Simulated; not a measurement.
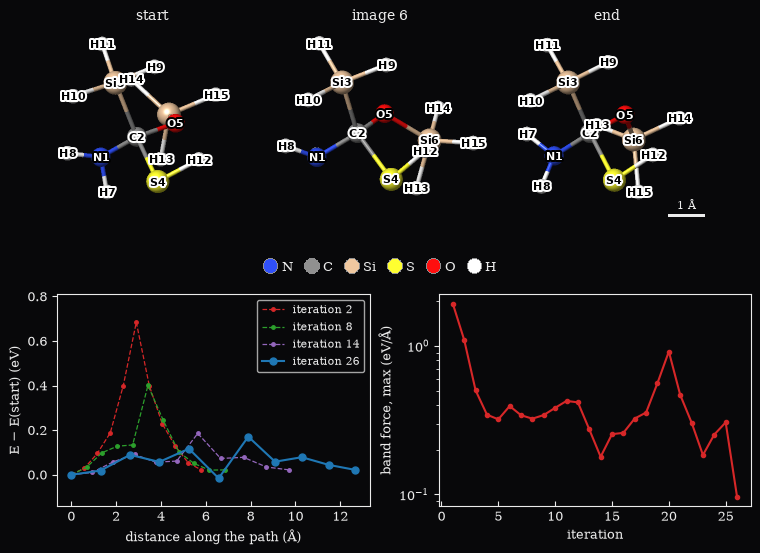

A search for the minimum-energy path of CH9NOSSi2 by the nudged elastic band. Images are numbered from 0 (start) to 10 (end). The plot follows the band through its iterations. A ball-and-stick model, seen from a free direction.

Level of theory: RKS PBE0-D4/def2-SVP.

Input file:
```yaml
crystal:
  periodic: [false, false, false]
  atoms:
    - { symbol: "N", position_ang: [-0.732468, -0.303786, 1.245842] }
    - { symbol: C, position_ang: [-0.381325, -0.459741, -0.130969] }
    - { symbol: Si, position_ang: [1.252499, -1.434124, -0.381138] }
    - { symbol: S, position_ang: [-1.73056, -1.393722, -1.015353] }
    - { symbol: O, position_ang: [-0.247465, 0.791574, -0.747564] }
    - { symbol: Si, position_ang: [0.016476, 2.172551, 0.191742] }
    - { symbol: H, position_ang: [-1.732941, -0.157781, 1.38125] }
    - { symbol: H, position_ang: [-0.415888, -1.053795, 1.853033] }
    - { symbol: H, position_ang: [1.46343, -1.613303, -1.843859] }
    - { symbol: H, position_ang: [1.149494, -2.758588, 0.30453] }
    - { symbol: H, position_ang: [2.395591, -0.666493, 0.204442] }
    - { symbol: H, position_ang: [-1.370408, -1.00988, -2.258707] }
    - { symbol: H, position_ang: [-1.174595, 2.576102, 0.993349] }
    - { symbol: H, position_ang: [1.21395, 2.042345, 1.071751] }
    - { symbol: H, position_ang: [0.272408, 3.21794, -0.83895] }
basis:
  gaussian: { orbitals: def2-SVP }
hamiltonian:
  xc: pbe0
  dispersion: d4
neb:
  order_check: false
  images: 9
  f_tol: 0.05
  max_iterations: 26
  initial_path: idpp
  final_atoms:
    - { symbol: "N", position_ang: [-0.79517065, -0.23674277, 1.1598885] }
    - { symbol: C, position_ang: [-0.16083655, -0.38956539, -0.12846444] }
    - { symbol: Si, position_ang: [1.18964706, -1.74419704, -0.21972836] }
    - { symbol: S, position_ang: [-1.52559908, -0.84748245, -1.30776386] }
    - { symbol: O, position_ang: [0.43319685, 0.81125819, -0.50821313] }
    - { symbol: Si, position_ang: [-0.17893887, 2.26258022, 0.12834352] }
    - { symbol: H, position_ang: [-0.1941298, -0.4998517, 1.93736669] }
    - { symbol: H, position_ang: [-1.69127864, -0.7061594, 1.24915314] }
    - { symbol: H, position_ang: [1.75505077, -1.81902658, -1.59739836] }
    - { symbol: H, position_ang: [0.59571816, -3.0577012, 0.16986034] }
    - { symbol: H, position_ang: [2.2708865, -1.39728803, 0.75734342] }
    - { symbol: H, position_ang: [-0.79225313, -0.59125893, -2.40995218] }
    - { symbol: H, position_ang: [0.23910232, 2.49069256, 1.54117202] }
    - { symbol: H, position_ang: [0.48900924, 3.28503594, -0.72704757] }
    - { symbol: H, position_ang: [-1.65620619, 2.38900559, -0.01516074] }
```

Launched with:
```bash
dft run input.yaml --threads 2 --pin off --max-ram 3072MiB --backend cpu --events-out ev --progress --plain --runs-dir out
```

Judge this run.

Answer. The result isn't final. The band hadn't converged when the run stopped after 26 iterations. The largest component of the band force went from 1.9 to 0.097 eV/Å. The barrier read from it is provisional, though the highest image hardly moved in the last two iterations. The first iteration put the highest image at 1.159 eV. Relative to the start the highest point is image 6 at +0.171 eV and the end lies at +0.022 eV, but the profile dips to −0.016 eV at image 5 on the way, so there may be more than one step; on an unconverged band the side maxima are provisional.

Cost: 15 min on 2 threads of Intel(R) Xeon(R) Platinum 8488C (Sapphire Rapids), on a shared host, peak memory 0.45 GiB.
